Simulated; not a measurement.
**Be2BH3: what a guessed cell relaxes into**

The task: take a trial cell of Be2BH3 to zero force and stress.

Program: an electronic-structure code. Level of theory: DFT PBE, scalar-relativistic, plane waves, PAW. These are calculated values, not measurements.

**1. The structure to begin with**

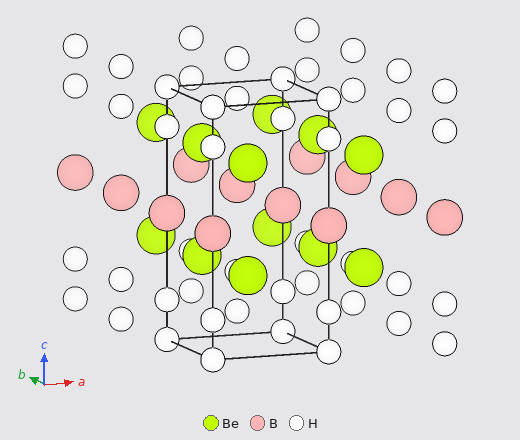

The starting structure, seen slightly off an axis (beryllium green, boron pink, hydrogen white). 2×3×1 cells are drawn. Atoms on the faces are drawn again on the opposite ones.

Coordinates:

```xyz
6
Lattice="2.9916 0.0000 0.0000 0.0000 2.9916 0.0000 0.0000 0.0000 6.1565" Properties=species:S:1:pos:R:3 pbc="T T T"
Be    1.4958    1.4958    1.7067
Be    1.4958    1.4958    4.4498
B     0.0000    0.0000    3.0783
H     0.0000    0.0000    5.1870
H     0.0000    0.0000    0.9695
H     0.0000    0.0000    0.0000
```

The cell is invented: random cell by space group and Wyckoff sites (P4/mmm, No. 123). The dimensions are guesses.

**2. The guess as it stands, on a coarse mesh**

Contents of input.yaml:

```yaml
crystal:
  lattice:
    - [2.99159746, 0.0, 0.0]
    - [0.0, 2.99159746, 0.0]
    - [0.0, 0.0, 6.15651387]
  atoms:
    - { symbol: Be, position: [0.5, 0.5, 0.27722155] }
    - { symbol: Be, position: [0.5, 0.5, 0.72277845] }
    - { symbol: B, position: [0.0, 0.0, 0.5] }
    - { symbol: H, position: [0.0, 0.0, 0.84251901] }
    - { symbol: H, position: [0.0, 0.0, 0.15748099] }
    - { symbol: H, position: [0.0, 0.0, 0.0] }
basis:
  ecutwfc: 420
kpoints:
  mp_grid: { grid: [6, 6, 4] }
hamiltonian:
  xc: pbe
scf:
  occupations: { method: gaussian, width: 0.1 }
  lower_state_search: "off"
output:
  forces: true
  stress: true
  eigenvalues: true
```

Command:

```console
$ dft run input.yaml --threads 1 --pin off --max-ram 2048MiB --backend cpu --events-out ev --progress --plain --runs-dir out
```

The program printed, cut to the lines that bear on the results:

```text
[...]
SCF converged after 6 iterations
Free energy (F): -381.885472 eV
[...]
E sigma→0 (E₀):  -381.876712 eV
Entropy (-TS):   -0.017520 eV (-2.920 meV/atom)
Fermi energy:    3.183905 eV
[...]
--- Forces (eV/Å), atoms counted from 1 ---
  atom   1  Be    -0.00000000     0.00000000     1.34614924
  atom   2  Be    -0.00000000     0.00000000    -1.34614924
  atom   3  B     -0.00000000     0.00000000     0.00000000
  atom   4  H      0.00000000     0.00000000    -0.26793640
  atom   5  H      0.00000000     0.00000000     0.26793640
  atom   6  H     -0.00000000    -0.00000000     0.00000000
[...]
--- Stress (GPa, compression-positive) ---
      -20.931111       0.000000       0.000000
        0.000000     -20.931111       0.000000
        0.000000       0.000000     -11.352337
  P = ⅓ Tr σ = -17.7382 GPa (-177.382 kbar)
--- Band table (eV; the first three rows and the last of 30) ---
  k-point 0: bands = ["-7.6896", "-4.7242", "-3.5409", "4.7634", "5.2033", "5.2033", "5.3572", "9.1420", "9.8767", "9.9080", "9.9080"]
[...]
```

Wall time 1.5 s (1 thread of Arm Neoverse V2, shared host); peak memory 0.28 GiB.

The probe gives pressure -17.7 GPa, largest force 1.35 eV/Å, gap on this mesh none (metal). A cheap, loose relaxation comes first.

[end of part 1 of 3]
